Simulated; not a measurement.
## Molecular dynamics of BNH$_{2}$ClF (part 2 of 2)

BNH$_{2}$ClF; RKS PBE/def2-SVP. It belongs to a series of runs on one base structure; here: dynamics from the start.

Geometry of the input (Å):
```
B  -0.0750  0.0379  -0.0125
Cl -0.0057  -0.4332  1.7042
F  1.0571  0.4345  -0.6112
N  -1.2808  -0.0036  -0.7236
H  -2.1607  -0.2986  -0.3053
H  -1.3367  0.2630  -1.7065
```

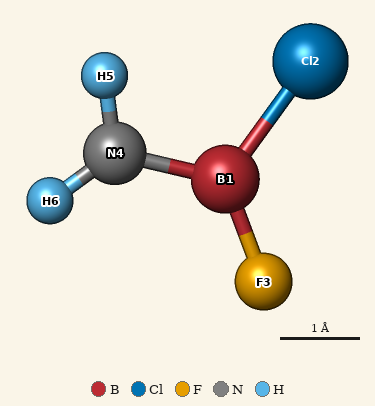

Fig. 1: The geometry at step 152 of the log (ball-and-stick view, seen at a tilt; atoms are numbered from 1 in the order of the input).

What the program printed, continued:
```
md step   122: t =    30.50 fs  T =   483.6 K  F+E_penalty+E_count = -17424.03776510 eV  E_kin = 0.250060 eV  conserved = -17423.78770542 eV  (29 SCF iters)
md step   123: t =    30.75 fs  T =   480.8 K  F+E_penalty+E_count = -17424.03631838 eV  E_kin = 0.248607 eV  conserved = -17423.78771114 eV  (29 SCF iters)
md step   124: t =    31.00 fs  T =   478.0 K  F+E_penalty+E_count = -17424.03488111 eV  E_kin = 0.247163 eV  conserved = -17423.78771789 eV  (29 SCF iters)
md step   125: t =    31.25 fs  T =   475.1 K  F+E_penalty+E_count = -17424.03335144 eV  E_kin = 0.245627 eV  conserved = -17423.78772477 eV  (28 SCF iters)
md step   126: t =    31.50 fs  T =   471.7 K  F+E_penalty+E_count = -17424.03162689 eV  E_kin = 0.243896 eV  conserved = -17423.78773070 eV  (28 SCF iters)
md step   127: t =    31.75 fs  T =   467.8 K  F+E_penalty+E_count = -17424.02961941 eV  E_kin = 0.241884 eV  conserved = -17423.78773496 eV  (29 SCF iters)
md step   128: t =    32.00 fs  T =   463.3 K  F+E_penalty+E_count = -17424.02726732 eV  E_kin = 0.239530 eV  conserved = -17423.78773696 eV  (29 SCF iters)
md step   129: t =    32.25 fs  T =   458.0 K  F+E_penalty+E_count = -17424.02454394 eV  E_kin = 0.236807 eV  conserved = -17423.78773656 eV  (27 SCF iters)
md step   130: t =    32.50 fs  T =   452.0 K  F+E_penalty+E_count = -17424.02146125 eV  E_kin = 0.233727 eV  conserved = -17423.78773375 eV  (29 SCF iters)
md step   131: t =    32.75 fs  T =   445.5 K  F+E_penalty+E_count = -17424.01806935 eV  E_kin = 0.230341 eV  conserved = -17423.78772882 eV  (28 SCF iters)
md step   132: t =    33.00 fs  T =   438.5 K  F+E_penalty+E_count = -17424.01445176 eV  E_kin = 0.226729 eV  conserved = -17423.78772227 eV  (28 SCF iters)
md step   133: t =    33.25 fs  T =   431.3 K  F+E_penalty+E_count = -17424.01071759 eV  E_kin = 0.223003 eV  conserved = -17423.78771472 eV  (29 SCF iters)
md step   134: t =    33.50 fs  T =   424.1 K  F+E_penalty+E_count = -17424.00699163 eV  E_kin = 0.219285 eV  conserved = -17423.78770682 eV  (29 SCF iters)
md step   135: t =    33.75 fs  T =   417.2 K  F+E_penalty+E_count = -17424.00340373 eV  E_kin = 0.215704 eV  conserved = -17423.78769930 eV  (28 SCF iters)
md step   136: t =    34.00 fs  T =   410.8 K  F+E_penalty+E_count = -17424.00007790 eV  E_kin = 0.212385 eV  conserved = -17423.78769258 eV  (28 SCF iters)
md step   137: t =    34.25 fs  T =   405.1 K  F+E_penalty+E_count = -17423.99712313 eV  E_kin = 0.209436 eV  conserved = -17423.78768728 eV  (28 SCF iters)
md step   138: t =    34.50 fs  T =   400.2 K  F+E_penalty+E_count = -17423.99462510 eV  E_kin = 0.206941 eV  conserved = -17423.78768383 eV  (28 SCF iters)
md step   139: t =    34.75 fs  T =   396.4 K  F+E_penalty+E_count = -17423.99264024 eV  E_kin = 0.204958 eV  conserved = -17423.78768237 eV  (29 SCF iters)
md step   140: t =    35.00 fs  T =   393.6 K  F+E_penalty+E_count = -17423.99119247 eV  E_kin = 0.203510 eV  conserved = -17423.78768288 eV  (29 SCF iters)
md step   141: t =    35.25 fs  T =   391.8 K  F+E_penalty+E_count = -17423.99027274 eV  E_kin = 0.202587 eV  conserved = -17423.78768539 eV  (29 SCF iters)
md step   142: t =    35.50 fs  T =   391.0 K  F+E_penalty+E_count = -17423.98984053 eV  E_kin = 0.202151 eV  conserved = -17423.78768953 eV  (29 SCF iters)
md step   143: t =    35.75 fs  T =   390.9 K  F+E_penalty+E_count = -17423.98982882 eV  E_kin = 0.202134 eV  conserved = -17423.78769491 eV  (28 SCF iters)
md step   144: t =    36.00 fs  T =   391.6 K  F+E_penalty+E_count = -17423.99015092 eV  E_kin = 0.202450 eV  conserved = -17423.78770096 eV  (28 SCF iters)
md step   145: t =    36.25 fs  T =   392.6 K  F+E_penalty+E_count = -17423.99070941 eV  E_kin = 0.203002 eV  conserved = -17423.78770704 eV  (28 SCF iters)
md step   146: t =    36.50 fs  T =   394.0 K  F+E_penalty+E_count = -17423.99140645 eV  E_kin = 0.203694 eV  conserved = -17423.78771242 eV  (28 SCF iters)
md step   147: t =    36.75 fs  T =   395.4 K  F+E_penalty+E_count = -17423.99215480 eV  E_kin = 0.204438 eV  conserved = -17423.78771658 eV  (28 SCF iters)
md step   148: t =    37.00 fs  T =   396.8 K  F+E_penalty+E_count = -17423.99288783 eV  E_kin = 0.205169 eV  conserved = -17423.78771895 eV  (28 SCF iters)
md step   149: t =    37.25 fs  T =   398.1 K  F+E_penalty+E_count = -17423.99356832 eV  E_kin = 0.205849 eV  conserved = -17423.78771906 eV  (27 SCF iters)
md step   150: t =    37.50 fs  T =   399.3 K  F+E_penalty+E_count = -17423.99419447 eV  E_kin = 0.206478 eV  conserved = -17423.78771683 eV  (28 SCF iters)
md step   151: t =    37.75 fs  T =   400.5 K  F+E_penalty+E_count = -17423.99480178 eV  E_kin = 0.207089 eV  conserved = -17423.78771240 eV  (28 SCF iters)
md step   152: t =    38.00 fs  T =   401.8 K  F+E_penalty+E_count = -17423.99546049 eV  E_kin = 0.207754 eV  conserved = -17423.78770623 eV  (29 SCF iters)
md step   153: t =    38.25 fs  T =   403.4 K  F+E_penalty+E_count = -17423.99626819 eV  E_kin = 0.208569 eV  conserved = -17423.78769906 eV  (29 SCF iters)
md step   154: t =    38.50 fs  T =   405.5 K  F+E_penalty+E_count = -17423.99733833 eV  E_kin = 0.209646 eV  conserved = -17423.78769186 eV  (29 SCF iters)
md step   155: t =    38.75 fs  T =   408.3 K  F+E_penalty+E_count = -17423.99878523 eV  E_kin = 0.211100 eV  conserved = -17423.78768554 eV  (29 SCF iters)
md step   156: t =    39.00 fs  T =   412.0 K  F+E_penalty+E_count = -17424.00070857 eV  E_kin = 0.213027 eV  conserved = -17423.78768109 eV  (29 SCF iters)
md step   157: t =    39.25 fs  T =   416.8 K  F+E_penalty+E_count = -17424.00317827 eV  E_kin = 0.215499 eV  conserved = -17423.78767929 eV  (29 SCF iters)
md step   158: t =    39.50 fs  T =   422.7 K  F+E_penalty+E_count = -17424.00622278 eV  E_kin = 0.218542 eV  conserved = -17423.78768048 eV  (28 SCF iters)
md step   159: t =    39.75 fs  T =   429.6 K  F+E_penalty+E_count = -17424.00982273 eV  E_kin = 0.222138 eV  conserved = -17423.78768478 eV  (29 SCF iters)
md step   160: t =    40.00 fs  T =   437.5 K  F+E_penalty+E_count = -17424.01391015 eV  E_kin = 0.226218 eV  conserved = -17423.78769180 eV  (28 SCF iters)
md step   161: t =    40.25 fs  T =   446.1 K  F+E_penalty+E_count = -17424.01837421 eV  E_kin = 0.230673 eV  conserved = -17423.78770082 eV  (28 SCF iters)
md step   162: t =    40.50 fs  T =   455.2 K  F+E_penalty+E_count = -17424.02307222 eV  E_kin = 0.235361 eV  conserved = -17423.78771097 eV  (28 SCF iters)
md step   163: t =    40.75 fs  T =   464.4 K  F+E_penalty+E_count = -17424.02784378 eV  E_kin = 0.240123 eV  conserved = -17423.78772123 eV  (28 SCF iters)
md step   164: t =    41.00 fs  T =   473.5 K  F+E_penalty+E_count = -17424.03252667 eV  E_kin = 0.244796 eV  conserved = -17423.78773066 eV  (30 SCF iters)
md step   165: t =    41.25 fs  T =   482.0 K  F+E_penalty+E_count = -17424.03697184 eV  E_kin = 0.249233 eV  conserved = -17423.78773848 eV  (30 SCF iters)
these checks for a lower state are left out or cut short: starts, cluster_reference, orbital_swaps, neighbouring_geometries, increment
785 factors; their error is unknown
mean field -17424.04105576 eV, -640.3216983599 hartree, gradient 1.7e-5 eV, S^2 0.000000; 0 other end points of the search recorded, 0 dependent functions left out
the calculation of the forces begins
reference -17424.04108274 eV, -640.3216993514 hartree; 20, 20 occupied and 50, 50 virtual orbitals, 785 factors
785 factors; their error is unknown
mean field evaluation 1344: about -17424.0411 eV, gradient 3.2e-4 eV
mean field -17424.04105576 eV, -640.3216983599 hartree, gradient 1.7e-5 eV, S^2 0.000000; 1 other end points of the search recorded, 0 dependent functions left out
the calculation of the forces begins
reference -17424.04108274 eV, -640.3216993514 hartree; 20, 20 occupied and 50, 50 virtual orbitals, 785 factors
md step   166: t =    41.50 fs  T =   489.9 K  F+E_penalty+E_count = -17424.04105576 eV  E_kin = 0.253312 eV  conserved = -17423.78774415 eV  (26 SCF iters)
```

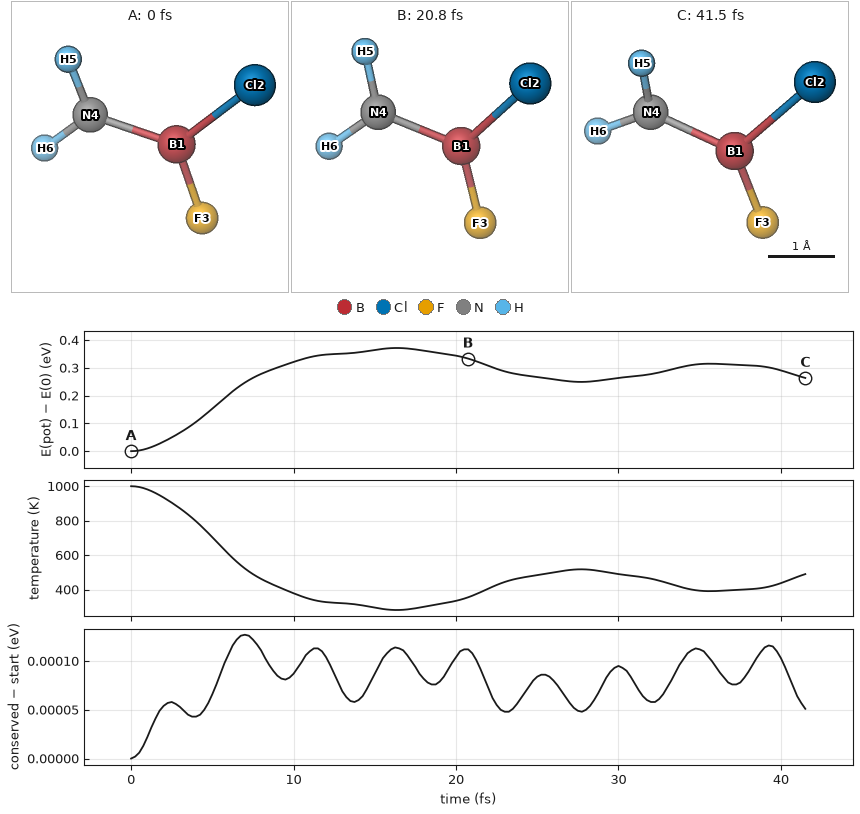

Fig. 2: Frames of the molecular dynamics (ball-and-stick, seen at a tilt) above the curves, on which the letters mark them. The trajectory kept here has 167 frames over 41.5 fs. The temperature starts at 1000 K, ranges from 281 to 1000 K and averages 448 K over the second half. The potential energy ends 0.264 eV above its first value. The conserved quantity stays within 0.00013 eV. After an unweighted best fit of the last frame on the first, the root-mean-square displacement is 0.15 Å.

```
Total energy: -17424.04108274 eV, -640.3216993514 hartree
Atom 0 at    -0.018775    -0.012538    -0.090776 Å, force    -0.141984     1.004476     0.526244 eV/Å
Atom 1 at    -0.040621    -0.442806     1.739456 Å, force     0.364090     0.128399    -1.559380 eV/Å
Atom 2 at     1.116007     0.481861    -0.669223 Å, force    -1.097232    -0.730340     0.608977 eV/Å
Atom 3 at    -1.308526     0.007100    -0.693027 Å, force     1.117545    -0.562079     0.857895 eV/Å
Atom 4 at    -1.992070    -0.493113    -0.125186 Å, force    -0.409519     0.178401    -0.207383 eV/Å
Atom 5 at    -1.603731     0.296164    -1.619600 Å, force     0.167100    -0.018857    -0.226354 eV/Å
Dipole moment:    -0.502618    -0.057965    -0.381634 e Å
```

Trajectory as extended XYZ (Å, eV, eV/Å), 15 of the 167 frames kept, from step=0 to step=166:
```
6
Properties=species:S:1:pos:R:3:forces:R:3 step=0 time_fs=0.0 energy=-17424.30483 temperature=1000.0
B    -0.0750    0.0379   -0.0125   -0.0087  -0.0046   0.0096
Cl   -0.0057   -0.4332    1.7042    0.0028   0.0055  -0.0178
F     1.0571    0.4345   -0.6112    0.0052  -0.0007   0.0066
N    -1.2808   -0.0036   -0.7236    0.0013  -0.0003   0.0026
H    -2.1607   -0.2986   -0.3053    0.0016   0.0002   0.0006
H    -1.3367    0.2630   -1.7065   -0.0021  -0.0001  -0.0016
6
Properties=species:S:1:pos:R:3:forces:R:3 step=12 time_fs=3.0 energy=-17424.23859 temperature=872.0
B    -0.0606    0.0624    0.0280   -0.0160   0.0154  -1.4198
Cl   -0.0182   -0.4344    1.6864    0.1920  -0.1463   1.0928
F     1.0517    0.4326   -0.6245    0.2867   0.0924   0.2387
N    -1.2523   -0.0168   -0.6977   -0.2984   0.1560  -0.2508
H    -2.1237   -0.2390   -0.2460   -0.4917  -0.2193   0.3251
H    -1.3827    0.2025   -1.6855    0.3275   0.1019   0.0140
6
Properties=species:S:1:pos:R:3:forces:R:3 step=24 time_fs=6.0 energy=-17424.10113 temperature=606.2
B    -0.0463    0.0870    0.0574   -0.0114  -0.0016  -2.4828
Cl   -0.0303   -0.4359    1.6714    0.3730  -0.3177   2.1267
F     1.0477    0.4310   -0.6368    0.5955   0.2085   0.3722
N    -1.2265   -0.0292   -0.6729   -1.9387   0.0045   0.2370
H    -2.1150   -0.1951   -0.1673    0.5430  -0.0508  -0.3128
H    -1.4020    0.1505   -1.6630    0.4386   0.1571   0.0596
6
Properties=species:S:1:pos:R:3:forces:R:3 step=36 time_fs=9.0 energy=-17424.00375 temperature=417.8
B    -0.0321    0.1115    0.0674   -0.1238  -0.2219  -2.6288
Cl   -0.0414   -0.4383    1.6614    0.5353  -0.3572   2.6232
F     1.0464    0.4305   -0.6474    0.9529   0.3600   0.3070
N    -1.2116   -0.0413   -0.6470   -1.6315   0.2069   0.0056
H    -2.0732   -0.1583   -0.1091   -0.0188  -0.1935  -0.2006
H    -1.3856    0.1120   -1.6372    0.2859   0.2056  -0.1064
6
Properties=species:S:1:pos:R:3:forces:R:3 step=47 time_fs=11.8 energy=-17423.95845 temperature=330.3
B    -0.0201    0.1323    0.0586   -0.3290  -0.6295  -1.7928
Cl   -0.0505   -0.4411    1.6577    0.6755  -0.2142   2.4739
F     1.0490    0.4314   -0.6560    1.2959   0.5107   0.0658
N    -1.2066   -0.0513   -0.6235   -0.7863   0.4475  -0.8056
H    -2.0370   -0.1386   -0.0696   -0.8743  -0.3011   0.1468
H    -1.3492    0.0918   -1.6201    0.0183   0.1866  -0.0882
6
Properties=species:S:1:pos:R:3:forces:R:3 step=59 time_fs=14.8 energy=-17423.94258 temperature=299.5
B    -0.0095    0.1500    0.0359   -0.5510  -1.1097  -0.3086
Cl   -0.0588   -0.4447    1.6595    0.8196   0.0456   1.9208
F     1.0575    0.4346   -0.6651    1.5211   0.6228  -0.2400
N    -1.2070   -0.0597   -0.6021   -1.6132   0.4888  -0.8305
H    -2.0531   -0.1399   -0.0246    0.1259  -0.1726  -0.5855
H    -1.3089    0.0847   -1.6075   -0.3025   0.1252   0.0438
6
Properties=species:S:1:pos:R:3:forces:R:3 step=71 time_fs=17.8 energy=-17423.94044 temperature=295.4
B    -0.0032    0.1590    0.0104   -0.5941  -1.4171   0.8307
Cl   -0.0652   -0.4482    1.6659    0.9225   0.2811   1.2907
F     1.0727    0.4407   -0.6752    1.2789   0.5908  -0.3036
N    -1.2166   -0.0650   -0.5863   -1.2626   0.6067  -1.3304
H    -2.0674   -0.1570   -0.0225    0.1525  -0.1399  -0.4644
H    -1.2938    0.0886   -1.5928   -0.4972   0.0785  -0.0231
6
Properties=species:S:1:pos:R:3:forces:R:3 step=83 time_fs=20.8 energy=-17423.97147 temperature=355.5
B    -0.0015    0.1567   -0.0090   -0.3639  -1.4466   1.1663
Cl   -0.0692   -0.4510    1.6755    0.9639   0.4277   0.7344
F     1.0936    0.4493   -0.6865    0.4826   0.3831  -0.0019
N    -1.2334   -0.0665   -0.5788    0.0139   0.8050  -2.0543
H    -2.0766   -0.1873   -0.0543   -0.6427  -0.2342   0.3205
H    -1.3198    0.0995   -1.5807   -0.4538   0.0649  -0.1650
6
Properties=species:S:1:pos:R:3:forces:R:3 step=95 time_fs=23.8 energy=-17424.02743 temperature=463.6
B    -0.0027    0.1430   -0.0194   -0.0135  -1.2076   0.8546
Cl   -0.0710   -0.4528    1.6870    0.9470   0.4822   0.2756
F     1.1166    0.4597   -0.6978   -0.5426   0.0594   0.5063
N    -1.2515   -0.0632   -0.5833   -0.6775   0.6437  -1.5046
H    -2.1229   -0.2351   -0.0696    0.4867  -0.0352  -0.0614
H    -1.3833    0.1160   -1.5810   -0.2001   0.0575  -0.0704
6
Properties=species:S:1:pos:R:3:forces:R:3 step=107 time_fs=26.8 energy=-17424.05187 temperature=510.9
B    -0.0041    0.1197   -0.0233    0.0840  -0.8104   0.1601
Cl   -0.0704   -0.4534    1.6991    0.8844   0.4699  -0.1138
F     1.1372    0.4703   -0.7067   -1.4360  -0.2948   0.9995
N    -1.2730   -0.0559   -0.5973   -0.3018   0.5392  -1.1381
H    -2.1364   -0.2870   -0.0856    0.6504   0.0413   0.0096
H    -1.4635    0.1374   -1.5867    0.1191   0.0547   0.0828
6
Properties=species:S:1:pos:R:3:forces:R:3 step=119 time_fs=29.8 energy=-17424.04287 temperature=493.5
B    -0.0051    0.0900   -0.0258   -0.0595  -0.3089  -0.5608
Cl   -0.0676   -0.4529    1.7109    0.7935   0.4152  -0.4585
F     1.1514    0.4796   -0.7112   -2.0136  -0.6121   1.3418
N    -1.2956   -0.0451   -0.6184    1.3240   0.6109  -0.7521
H    -2.1038   -0.3385   -0.0964   -0.3051  -0.2066   0.5382
H    -1.5349    0.1640   -1.5882    0.2608   0.1016  -0.1086
6
Properties=species:S:1:pos:R:3:forces:R:3 step=130 time_fs=32.5 energy=-17424.02146 temperature=452.0
B    -0.0063    0.0605   -0.0319   -0.1703   0.1977  -0.9521
Cl   -0.0634   -0.4515    1.7208    0.6988   0.3456  -0.7474
F     1.1564    0.4857   -0.7100   -2.2316  -0.8322   1.4719
N    -1.3103   -0.0322   -0.6414    1.2160   0.0762   0.4850
H    -2.0842   -0.3965   -0.0749    0.2336   0.1396  -0.1256
H    -1.5816    0.1956   -1.5963    0.2535   0.0731  -0.1319
6
Properties=species:S:1:pos:R:3:forces:R:3 step=142 time_fs=35.5 energy=-17423.98984 temperature=391.0
B    -0.0089    0.0299   -0.0455   -0.2077   0.6926  -0.9497
Cl   -0.0571   -0.4492    1.7299    0.5876   0.2683  -1.0569
F     1.1522    0.4888   -0.7023   -2.1737  -0.9667   1.4026
N    -1.3189   -0.0176   -0.6639    1.2022  -0.3390   1.0347
H    -2.0466   -0.4478   -0.0617    0.3080   0.4166  -0.6064
H    -1.6112    0.2348   -1.6128    0.2836  -0.0717   0.1758
6
Properties=species:S:1:pos:R:3:forces:R:3 step=154 time_fs=38.5 energy=-17423.99734 temperature=405.5
B    -0.0131    0.0047   -0.0665   -0.1742   1.0084  -0.4502
Cl   -0.0495   -0.4463    1.7363    0.4729   0.1970  -1.3522
F     1.1382    0.4874   -0.6883   -1.8149  -0.9506   1.1125
N    -1.3196   -0.0048   -0.6806    2.0664  -0.0742   0.5894
H    -1.9923   -0.4701   -0.0911   -0.7758  -0.0903   0.0456
H    -1.6171    0.2690   -1.6178    0.2255  -0.0903   0.0549
6
Properties=species:S:1:pos:R:3:forces:R:3 step=166 time_fs=41.5 energy=-17424.04106 temperature=489.9
B    -0.0188   -0.0125   -0.0908   -0.1420   1.0045   0.5262
Cl   -0.0406   -0.4428    1.7395    0.3641   0.1284  -1.5594
F     1.1160    0.4819   -0.6692   -1.0972  -0.7303   0.6090
N    -1.3085    0.0071   -0.6930    1.1175  -0.5621   0.8579
H    -1.9921   -0.4931   -0.1252   -0.4095   0.1784  -0.2074
H    -1.6037    0.2962   -1.6196    0.1671  -0.0189  -0.2264
```

Results in brief:

| quantity | value |
| --- | --- |
| outcome | finished |
| mean temperature over the second half | 448 K |
| trajectory | 166 steps, 41.5 fs |
| ensemble | nve |
| temperature in the input | 1000.0 K |
| time step | 0.25 fs |
| potential energy (last step) | −17424.0411 eV |
| mean-field energy (last step) | −17424.0411 eV |
| largest force (length of the vector) (last step) | 1.606 eV/Å |
| wall time | 3.4 min |
| peak memory | 0.11 GiB |

So short a trajectory is not equilibrated.

Hardware: one thread of Arm Neoverse V2. The host was shared, and the program was a development build.
